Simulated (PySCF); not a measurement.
BH3P2

Input

```
import pyscf.grad
from pyscf import gto, dft

mol = gto.M(
    atom='''
B      0.639675    -0.258018    -0.369982
P      1.378473    -1.074109     1.062495
P      0.121483     0.672239     1.192389
H      0.658056     1.908264     1.672059
H     -1.143975     0.597256     1.854766
H      0.463547    -0.181543    -1.558957
''',
    basis='def2-tzvpd',
    spin=0,
    max_memory=3720,
    verbose=3,
    charge=0,
)

mf = dft.RKS(mol)
mf.xc = 'pbe0'
mf = mf.density_fit(auxbasis='def2-universal-jkfit')
mf.max_cycle = 100
mf.conv_tol = 1e-09
mf.grids.level = 3
mf.kernel()
if not mf.converged:
    mf = mf.newton().run(mf.mo_coeff, mf.mo_occ)

e_final = mf.e_tot
print('E(%s) = %.9f' % ('PBE0', e_final))
grad = mf.Gradients().kernel()
mf.analyze()
```

Command:

```sh
OMP_NUM_THREADS=2 python run.py
```

Geometry: PBE-D3(BJ)/def2-SVP.

Theory: Gaussian-basis quantum chemistry of an isolated molecule with PySCF, energy and nuclear gradient, functional PBE0 in PySCF 2.14.0.

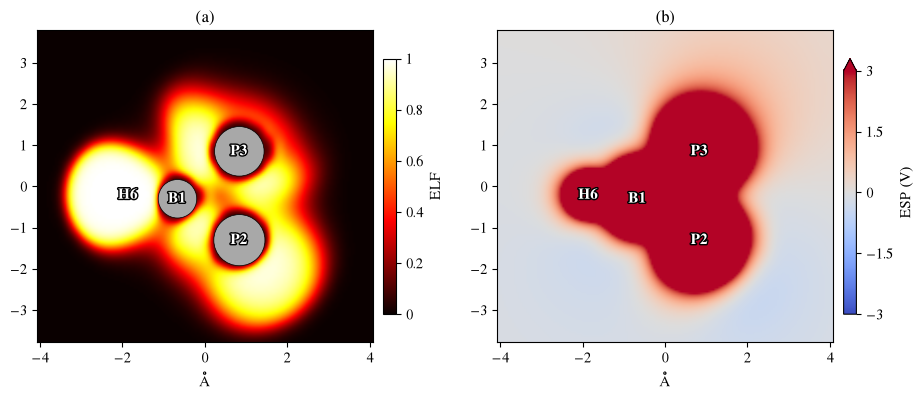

Figure 1. (a) ELF; (b) molecular electrostatic potential on the plane of atoms P3, B1 and H6. Grey discs cover the atomic cores in the ELF map.

> What do the fields say about this system?

- Atoms in the plane: B, P and H.
- B–P (1.81 Å): the ELF peaks at about 0.85 between the atoms; localised, covalent bonding.
- P–P (2.16 Å): the ELF peaks at about 0.75 between the atoms, as expected for a shared electron pair.
- B–H (1.20 Å): the ELF climbs to about 1 towards the hydrogen, as it does in any bond to H: a covalent bond by its length.
- B–P (1.89 Å): the ELF peaks at about 0.85 between the atoms: a shared electron pair.
- The ELF also peaks beside P2, away from the bonds: lone-pair regions.
- In this plane, outside the dense part of the molecule, the potential is most negative (−0.4 V) near P2.

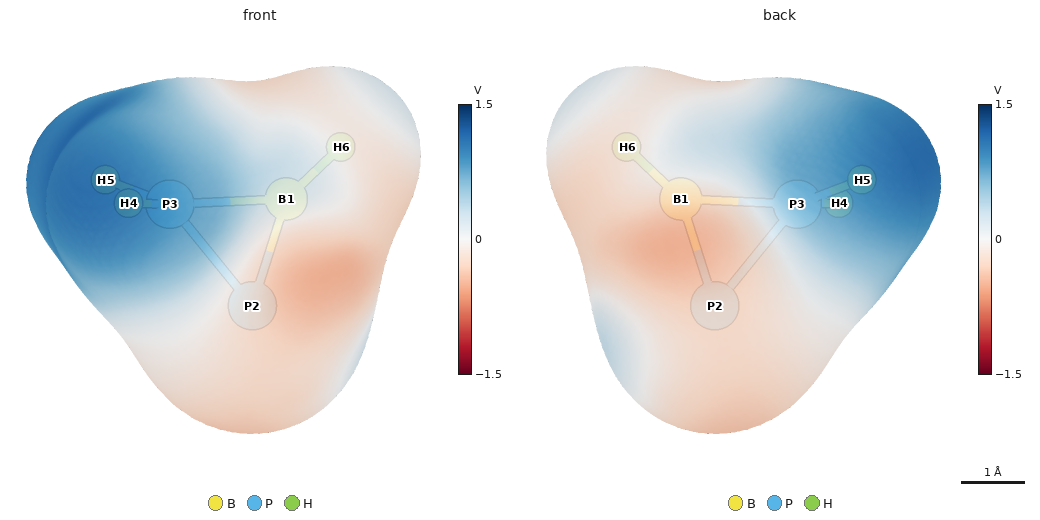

Figure 2. The electrostatic potential painted on the density surface at 0.002 e/bohr³, seen from the front and from behind; the colour scale runs from red (negative) to blue (positive).

> Which sites attract a positive test charge, and which a negative one?

A positive charge is drawn to the negative regions and a negative charge to the positive ones. The most negative region (about −0.5 V) lies over P2, the most positive (about +1.1 V) over P3, H4 and H5.

> How polar is the molecule by this calculation?

Its dipole moment is 2.03 D.

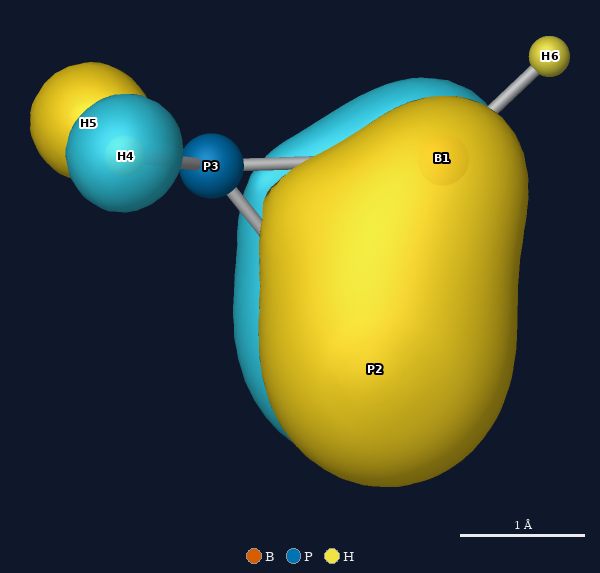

Figure 3. The HOMO at ±0.15 Å⁻³ᐟ² (yellow and cyan are the two phases), seen across its widest extent.

> Describe this orbital and give its energy.

It lies mainly on P2 (about 55 %), B1 (about 25 %) and P3 (about 15 %). Its energy is −7.04 eV.

Time and hardware: the PySCF run behind this (6 atoms in its input) needed 13 s (wall time) on 2 threads of Intel Xeon Platinum 8259CL (Skylake/Cascade Lake). The host was shared with other jobs.
